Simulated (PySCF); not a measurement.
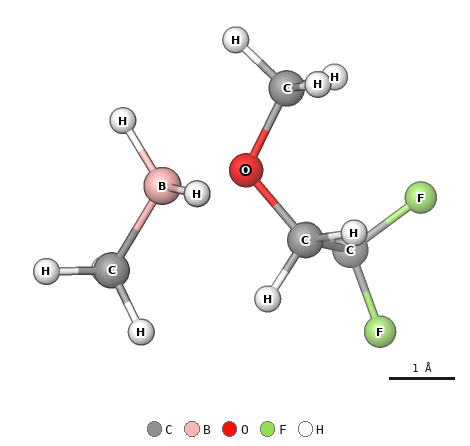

*The structure (ball-and-stick view, seen at a tilt). Sticks are drawn by distance; a stretched bond gets none, so the picture shows separate pieces.*

Bond lengths as drawn: B–C 1.61 Å, B–H 1.18 to 1.19 Å, C–C 1.53 Å, C–F 1.35 to 1.36 Å, C–H 1.09 to 1.10 Å and C–O 1.41 to 1.42 Å.

Run report: C$_{4}$H$_{11}$BF$_{2}$O, excited-state calculation

The run: excited-state calculation of C$_{4}$H$_{11}$BF$_{2}$O. Method and program: TDDFT PBE0/def2-SVPD, vertical, gas phase, core orbitals frozen in the response (PySCF 2.14.0).

The geometry comes from this level: GFN2-xTB.

## What the program printed
```
coarse grid: 15512 points
cycle   1  E = -457.7725173253  dE =  7.471e-01  |g| = 7.384e-01  |ddm| = 6.023e+00
cycle   2  E = -457.6948056153  dE =  7.771e-02  |g| = 1.016e+00  |ddm| = 2.056e+00
cycle   3  E = -457.8849095388  dE = -1.901e-01  |g| = 7.895e-02  |ddm| = 1.089e+00
cycle   4  E = -457.8858710594  dE = -9.615e-04  |g| = 3.590e-02  |ddm| = 1.371e-01
cycle   5  E = -457.8861632714  dE = -2.922e-04  |g| = 6.809e-03  |ddm| = 5.073e-02
cycle   6  E = -457.8861711467  dE = -7.875e-06  |g| = 3.021e-03  |ddm| = 1.467e-02
final grid: 149552 points
cycle   7  E = -457.9583125385  dE = -5.204e-05  |g| = 1.588e-02  |ddm| = 1.934e-01
cycle   8  E = -457.9582557396  dE =  5.680e-05  |g| = 2.397e-02  |ddm| = 4.455e-02
cycle   9  E = -457.9583603060  dE = -1.046e-04  |g| = 1.631e-03  |ddm| = 2.588e-02
cycle  10  E = -457.9583609674  dE = -6.614e-07  |g| = 2.446e-04  |ddm| = 2.696e-03
cycle  11  E = -457.9583609776  dE = -1.021e-08  |g| = 1.307e-04  |ddm| = 5.434e-04
cycle  12  E = -457.9583609803  dE = -2.760e-09  |g| = 2.455e-05  |ddm| = 1.529e-04
cycle  13  E = -457.9583609804  dE = -1.005e-10  |g| = 7.814e-06  |ddm| = 4.539e-05
```

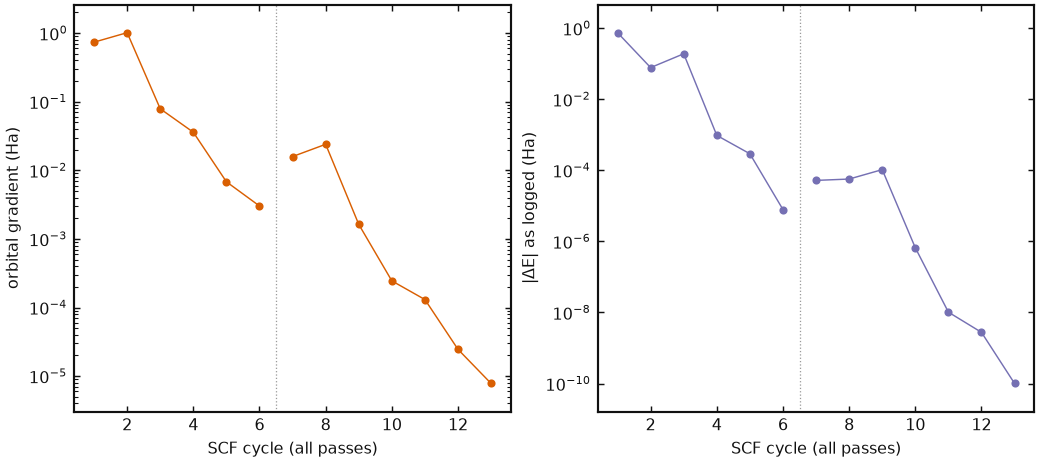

*Convergence of the self-consistent field: orbital gradient and size of the energy change against the SCF cycle. The dotted line marks the change from a coarse to the final integration grid.*

The first 6 cycles use a coarse grid, the final grid takes over at cycle 7, and the field converges after 13 cycles in all.

```
converged SCF energy = -457.9583609804

Static polarisability (au): isotropic 73.849, principal 64.945 76.378 80.223

Singlet excitations
state   eV       nm        f      main configurations
  1   7.4562    166.3   0.01197   H->L+1 0.88
  2   7.5565    164.1   0.00705   H->L 0.91
  3   7.6988    161.0   0.00575   H-1->L+1 0.84
  4   7.8080    158.8   0.00181   H-1->L 0.89
  5   8.0195    154.6   0.02330   H->L+2 0.85
  6   8.1231    152.6   0.01765   H->L+3 0.82

Triplet excitations (Tamm-Dancoff, eV): 7.1002 7.3981
```

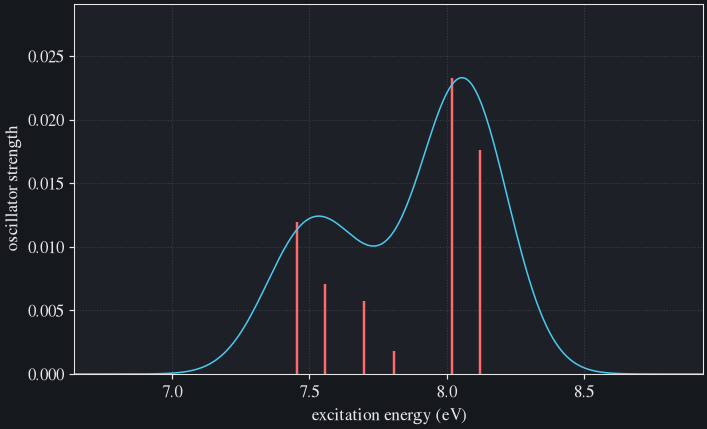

*Computed excitations as sticks (degenerate states added up, dark ones marked on the axis), with a Gaussian envelope of 0.35 eV full width at half maximum, scaled to the tallest.*

Of the 6 states the lowest lies at 7.46 eV (f = 0.012); the strongest line is at 8.02 eV, or 155 nm (f = 0.023).

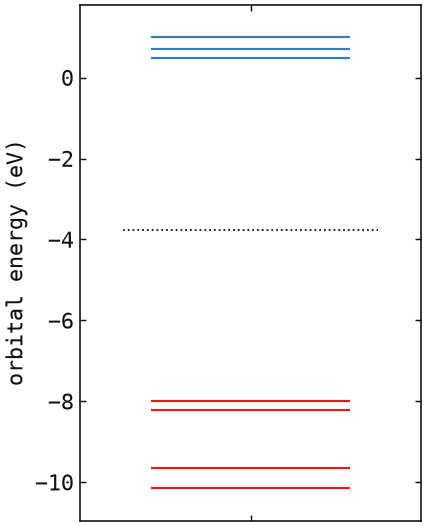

*Orbital energies near the frontier; the dotted line parts filled from empty levels, and levels within 0.02 eV of each other stand side by side.*

Highest filled −8.01 eV, lowest empty 0.49 eV, 8.50 eV apart.

The run was set up as follows.

## Input file
```
{"job": {"kind": "uv", "xc": "PBE0", "basis": "def2-SVPD", "nstates": 6, "ntriplets": 2}, "charge": 0, "multiplicity": 1}
C      2.155123     0.711871    -0.624937
B      1.476533    -0.719737    -0.322310
O     -0.209372    -0.406937    -0.222794
C     -0.973689    -1.604430    -0.227332
C     -0.528458     0.449615     0.852275
C     -1.795292     1.259911     0.562830
F     -2.918013     0.571980     0.892242
F     -1.810222     2.379500     1.317770
H      2.290662     1.345681     0.251809
H      3.147278     0.560446    -1.043718
H      1.592008     1.282877    -1.362348
H      1.520976    -1.469612    -1.238639
H      1.745851    -1.207792     0.728687
H     -2.039790    -1.377071    -0.280472
H     -0.671360    -2.164542    -1.108840
H     -0.766866    -2.203951     0.663810
H     -0.649714    -0.105392     1.791561
H      0.299239     1.154528     0.953597
H     -1.874697     1.552306    -0.495671
```

The first line tells a small driver script what to run in PySCF; the rest is the geometry in Å.

Command:
```bash
OMP_NUM_THREADS=1 python <driver script> task.json out
```

## Summary

| quantity | value |
| --- | --- |
| outcome | converged |
| total energy | −457.958361 hartree |
| HOMO | −8.00 eV |
| LUMO | 0.49 eV |
| dipole moment | 2.43 D |
| mean polarisability | 73.85 a.u. |
| lowest singlet excitation | 7.46 eV |
| hardware | 1 CPU thread, shared host |
| wall time | 46 s |
| peak memory | 1 GiB |

Hardware: one thread of Arm Neoverse V2. The machine was shared with other jobs.
